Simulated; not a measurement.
# Alloy of InAs and AlAs (52 of 64 In sites exchanged), 128 atoms, part 2 of 2

PAW. The steps go on from the part before.

### Step 3. HSE06 on the final geometry

Contents of in.yaml:

```yaml
crystal:
  lattice:
    - [0.000000, 11.495605, 11.495605]
    - [11.495605, 0.000000, 11.495605]
    - [11.495605, 11.495605, 0.000000]
  atoms:
    - { symbol: In, position: [0.002137, 0.998501, 0.000615] }
    - { symbol: In, position: [0.496909, 0.501373, 0.503202] }
    - { symbol: In, position: [0.748741, 0.252020, 0.001002] }
    - { symbol: In, position: [0.002413, 0.505470, 0.246232] }
    - { symbol: In, position: [0.253828, 0.249462, 0.500781] }
    - { symbol: In, position: [0.500382, 0.500212, 0.248871] }
    - { symbol: In, position: [0.748808, 0.248758, 0.501860] }
    - { symbol: In, position: [0.004038, 0.245499, 0.504535] }
    - { symbol: In, position: [0.001300, 0.248750, 0.247098] }
    - { symbol: In, position: [0.749703, 0.999682, 0.499966] }
    - { symbol: In, position: [0.749308, 0.505314, 0.501748] }
    - { symbol: In, position: [0.000122, 0.750932, 0.750913] }
    - { symbol: Al, position: [0.499513, 0.999890, 0.000329] }
    - { symbol: Al, position: [0.000251, 0.499993, 0.997391] }
    - { symbol: Al, position: [0.003902, 0.995331, 0.499748] }
    - { symbol: Al, position: [0.255435, 0.247399, 0.246507] }
    - { symbol: Al, position: [0.498151, 0.501253, 0.998562] }
    - { symbol: Al, position: [0.499727, 0.997306, 0.500062] }
    - { symbol: Al, position: [0.749407, 0.248923, 0.248243] }
    - { symbol: Al, position: [0.000365, 0.504387, 0.502371] }
    - { symbol: Al, position: [0.248354, 0.751583, 0.249839] }
    - { symbol: Al, position: [0.249863, 0.249593, 0.752756] }
    - { symbol: Al, position: [0.747938, 0.753365, 0.248120] }
    - { symbol: Al, position: [0.747149, 0.247698, 0.755161] }
    - { symbol: Al, position: [0.252504, 0.749589, 0.750244] }
    - { symbol: Al, position: [0.748267, 0.748116, 0.751444] }
    - { symbol: Al, position: [0.001408, 0.998648, 0.249722] }
    - { symbol: Al, position: [0.252375, 0.249482, 0.998529] }
    - { symbol: Al, position: [0.499766, 0.999950, 0.249921] }
    - { symbol: Al, position: [0.251538, 0.748065, 0.000535] }
    - { symbol: Al, position: [0.999993, 0.999937, 0.750523] }
    - { symbol: Al, position: [0.747615, 0.750479, 0.001534] }
    - { symbol: Al, position: [0.497603, 0.999943, 0.751992] }
    - { symbol: Al, position: [0.999696, 0.498106, 0.750531] }
    - { symbol: Al, position: [0.250166, 0.751277, 0.498186] }
    - { symbol: Al, position: [0.497936, 0.499855, 0.754565] }
    - { symbol: Al, position: [0.749487, 0.751295, 0.499700] }
    - { symbol: Al, position: [0.002238, 0.251748, 0.998261] }
    - { symbol: Al, position: [0.251997, 0.997745, 0.249847] }
    - { symbol: Al, position: [0.498239, 0.249406, 0.999680] }
    - { symbol: Al, position: [0.747647, 0.997280, 0.251737] }
    - { symbol: Al, position: [0.999800, 0.749783, 0.000291] }
    - { symbol: Al, position: [0.250764, 0.501340, 0.248045] }
    - { symbol: Al, position: [0.499703, 0.751419, 0.998252] }
    - { symbol: Al, position: [0.251577, 0.998039, 0.749983] }
    - { symbol: Al, position: [0.498030, 0.247412, 0.501394] }
    - { symbol: Al, position: [0.750206, 0.503259, 0.243962] }
    - { symbol: Al, position: [0.747789, 0.999001, 0.754595] }
    - { symbol: Al, position: [0.000812, 0.748470, 0.498648] }
    - { symbol: Al, position: [0.249486, 0.498275, 0.752063] }
    - { symbol: Al, position: [0.497798, 0.754141, 0.500146] }
    - { symbol: Al, position: [0.749564, 0.501182, 0.751229] }
    - { symbol: Al, position: [0.252276, 0.999628, 0.000125] }
    - { symbol: Al, position: [0.747631, 0.997851, 0.999936] }
    - { symbol: Al, position: [0.251644, 0.499952, 0.997820] }
    - { symbol: Al, position: [0.251958, 0.995761, 0.499655] }
    - { symbol: Al, position: [0.499293, 0.248372, 0.249442] }
    - { symbol: Al, position: [0.751229, 0.502588, 0.997892] }
    - { symbol: Al, position: [0.999790, 0.750505, 0.251865] }
    - { symbol: Al, position: [0.999716, 0.251725, 0.750820] }
    - { symbol: Al, position: [0.246775, 0.502416, 0.501464] }
    - { symbol: Al, position: [0.499665, 0.754484, 0.247826] }
    - { symbol: Al, position: [0.498177, 0.247529, 0.753973] }
    - { symbol: Al, position: [0.499967, 0.749911, 0.750387] }
    - { symbol: As, position: [0.067282, 0.066341, 0.065116] }
    - { symbol: As, position: [0.561091, 0.062361, 0.062826] }
    - { symbol: As, position: [0.066707, 0.565441, 0.050184] }
    - { symbol: As, position: [0.067601, 0.049713, 0.565987] }
    - { symbol: As, position: [0.314967, 0.315451, 0.304199] }
    - { symbol: As, position: [0.565544, 0.565597, 0.051914] }
    - { symbol: As, position: [0.552327, 0.063041, 0.566675] }
    - { symbol: As, position: [0.805170, 0.318620, 0.306509] }
    - { symbol: As, position: [0.062525, 0.563348, 0.565245] }
    - { symbol: As, position: [0.313994, 0.811451, 0.311679] }
    - { symbol: As, position: [0.313279, 0.311832, 0.813634] }
    - { symbol: As, position: [0.554592, 0.570732, 0.571485] }
    - { symbol: As, position: [0.812488, 0.810992, 0.313280] }
    - { symbol: As, position: [0.814472, 0.315565, 0.804788] }
    - { symbol: As, position: [0.313509, 0.811565, 0.813961] }
    - { symbol: As, position: [0.802698, 0.814201, 0.816622] }
    - { symbol: As, position: [0.066160, 0.052711, 0.315331] }
    - { symbol: As, position: [0.312517, 0.312852, 0.060745] }
    - { symbol: As, position: [0.561170, 0.061662, 0.313474] }
    - { symbol: As, position: [0.816657, 0.317591, 0.064300] }
    - { symbol: As, position: [0.065990, 0.566447, 0.317705] }
    - { symbol: As, position: [0.312498, 0.812327, 0.062705] }
    - { symbol: As, position: [0.065741, 0.066641, 0.803023] }
    - { symbol: As, position: [0.314927, 0.317843, 0.567387] }
    - { symbol: As, position: [0.567163, 0.570605, 0.307217] }
    - { symbol: As, position: [0.812506, 0.812000, 0.061752] }
    - { symbol: As, position: [0.561387, 0.061836, 0.813860] }
    - { symbol: As, position: [0.809284, 0.310854, 0.572328] }
    - { symbol: As, position: [0.064670, 0.554341, 0.813955] }
    - { symbol: As, position: [0.312410, 0.810742, 0.563088] }
    - { symbol: As, position: [0.562677, 0.562827, 0.812757] }
    - { symbol: As, position: [0.815411, 0.803453, 0.565803] }
    - { symbol: As, position: [0.068069, 0.315833, 0.051817] }
    - { symbol: As, position: [0.313376, 0.060994, 0.312513] }
    - { symbol: As, position: [0.552565, 0.315991, 0.064488] }
    - { symbol: As, position: [0.816082, 0.064004, 0.302329] }
    - { symbol: As, position: [0.066272, 0.801612, 0.066997] }
    - { symbol: As, position: [0.059061, 0.321005, 0.568533] }
    - { symbol: As, position: [0.303713, 0.565732, 0.315667] }
    - { symbol: As, position: [0.561215, 0.813489, 0.062143] }
    - { symbol: As, position: [0.311172, 0.062404, 0.813522] }
    - { symbol: As, position: [0.554411, 0.305365, 0.570076] }
    - { symbol: As, position: [0.806680, 0.568815, 0.305799] }
    - { symbol: As, position: [0.812626, 0.061253, 0.814317] }
    - { symbol: As, position: [0.065798, 0.812479, 0.554265] }
    - { symbol: As, position: [0.312282, 0.562566, 0.812318] }
    - { symbol: As, position: [0.563314, 0.811940, 0.563258] }
    - { symbol: As, position: [0.813462, 0.561741, 0.813119] }
    - { symbol: As, position: [0.313307, 0.062482, 0.062924] }
    - { symbol: As, position: [0.805756, 0.055681, 0.067647] }
    - { symbol: As, position: [0.072268, 0.310082, 0.309574] }
    - { symbol: As, position: [0.312333, 0.562853, 0.061681] }
    - { symbol: As, position: [0.315189, 0.052360, 0.564847] }
    - { symbol: As, position: [0.564102, 0.302619, 0.315472] }
    - { symbol: As, position: [0.813881, 0.564797, 0.058969] }
    - { symbol: As, position: [0.820421, 0.053814, 0.570491] }
    - { symbol: As, position: [0.061825, 0.813456, 0.312082] }
    - { symbol: As, position: [0.062963, 0.311681, 0.812744] }
    - { symbol: As, position: [0.300916, 0.567178, 0.566722] }
    - { symbol: As, position: [0.561552, 0.814300, 0.312943] }
    - { symbol: As, position: [0.560996, 0.312519, 0.813506] }
    - { symbol: As, position: [0.816443, 0.568453, 0.566777] }
    - { symbol: As, position: [0.066999, 0.816116, 0.816422] }
    - { symbol: As, position: [0.561577, 0.813478, 0.811761] }
kpoints:
  mp_grid: { grid: [1, 1, 1] }
hamiltonian:
  xc: hse06
scf:
  occupations: { method: fermi_dirac, width: 0.01 }
output:
  forces: true
  eigenvalues: true
  populations: true
  eigenstates: { kpoints: [[0, 0, 0]], e_range: [-6.0, 6.0], localisation: true }
```

Started as:

```
$ dft run in.yaml --threads 8 --pin off --max-ram 118750MiB --runs-dir r --events-out ev --progress --plain --backend cuda --devices 0, --max-vram 170GiB
```

The log of this run was not kept. Its report gave:

```tsv
item	value
plane waves	59535
k points	1
bands	764
electrons	1272
SCF iterations	23
outer exchange loops	2
free energy (eV)	-406117.4843
E at zero smearing (eV)	-406117.4843
Fermi energy (eV)	7.285
largest force (eV/Å)	0.099 on atom 114
```

It took 2.2 min on 1 × NVIDIA GB200 with 8 threads of Arm Neoverse-V2, shared host; peak host memory 12 GiB.

At the Γ point alone the filled levels end at 6.270 eV and the empty ones begin at 8.304 eV, a spacing of 2.03 eV.

The states next to the gap (eigenstates.tsv), from the top filled level:

```tsv
level (eV)	spin	filling	atoms sharing it	main element	its share	largest atom
-0.41	both	2.00	42.6	As	0.72	–
-0.04	both	2.00	82.8	As	0.75	–
-0.03	both	2.00	78.3	As	0.75	–
0.00	both	2.00	64.9	As	0.75	–
2.03	both	0.00	113.6	Al	0.56	–
2.04	both	0.00	112.8	Al	0.56	–
2.05	both	0.00	113.7	Al	0.56	–
2.33	both	0.00	123.9	As	0.44	–
```

The largest force by HSE06 is only 0.10 eV/Å (on As114), so the positions lie close to this level's own in this cell.

### Step 4. Single point with r²SCAN

in.yaml, as its differences from that of step 3:

```diff
@@ -137,3 +137,3 @@
 hamiltonian:
-  xc: hse06
+  xc: r2scan
 scf:
```

Started as:

```
$ dft run in.yaml --threads 8 --pin off --max-ram 118750MiB --runs-dir r --events-out ev --progress --plain --backend cuda --devices 0, --max-vram 170GiB
```

Only the run's report was kept, not its log:

```tsv
item	value
plane waves	77233
k points	1
bands	764
electrons	1272
SCF iterations	9
free energy (eV)	-406843.0279
E at zero smearing (eV)	-406843.0279
Fermi energy (eV)	7.365
largest force (eV/Å)	0.123 on atom 92
```

It took 10 s on 1 × NVIDIA GB200 with 8 threads of Arm Neoverse-V2, shared host; peak host memory 7.9 GiB.

Top filled level 6.505 eV, lowest empty level 8.230 eV: 1.72 eV apart at the Γ point alone.

Frontier states and how far they spread:

```tsv
level (eV)	spin	filling	atoms sharing it	main element	its share	largest atom
-0.39	both	2.00	43.7	As	0.73	–
-0.04	both	2.00	81.8	As	0.76	–
-0.03	both	2.00	77.2	As	0.76	–
0.00	both	2.00	64.0	As	0.76	–
1.72	both	0.00	113.8	Al	0.56	–
1.73	both	0.00	113.0	Al	0.56	–
1.74	both	0.00	113.9	Al	0.55	–
2.02	both	0.00	119.8	As	0.44	–
```

The largest force by r²SCAN is 0.12 eV/Å, on As92: the geometry is not this level's minimum.

### Step 5. Outcome

This closing draws on all 2 parts. Changes of volume or cell count from the first structure of part 1.

| level | time | k points | top filled to lowest empty (eV) |
| --- | --- | --- | --- |
| PBEsol, relaxation | 9.5 s (GPU) | (½, ½, ½) | 1.82 |
| HSE06 | 2.2 min (GPU) | Γ | 2.03 |
| r²SCAN | 10 s (GPU) | Γ | 1.72 |

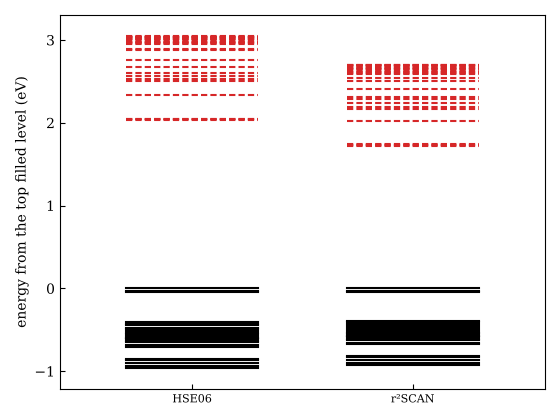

Levels near the gap by HSE06, r²SCAN: filled black, empty red and dashed.

```
     quantity                                                                         value
   relaxation                                              6 recorded steps, 4.39 eV gained
largest shift                                                                0.22 Å (As102)
 relaxed cell  a = 16.257 Å, b = 16.257 Å, c = 16.257 Å, α = 60.00°, β = 60.00°, γ = 60.00°
   mean bonds                                                    Al–As 2.464, As–In 2.603 Å
```

**In words.** The relaxation lowers the energy by 4.39 eV; the largest shift is 0.22 Å (As102), while the volume changes by -0.3 %. The mean lengths of the listed bonds run from Al–As 2.46 Å to As–In 2.60 Å. At the same k points, r²SCAN gives a spacing 0.31 eV smaller than the 2.03 eV of HSE06. The relaxation ran on other k points, so part of any difference from the later rows can come from the mesh. The HSE06 single point took about 13 times as long as the r²SCAN one on the same kind of device. Spin–orbit coupling is left out, which matters for the band edges of the heavier elements here. With one k point the spacing samples only the states that fold onto it, so it can exceed the gap over the zone.
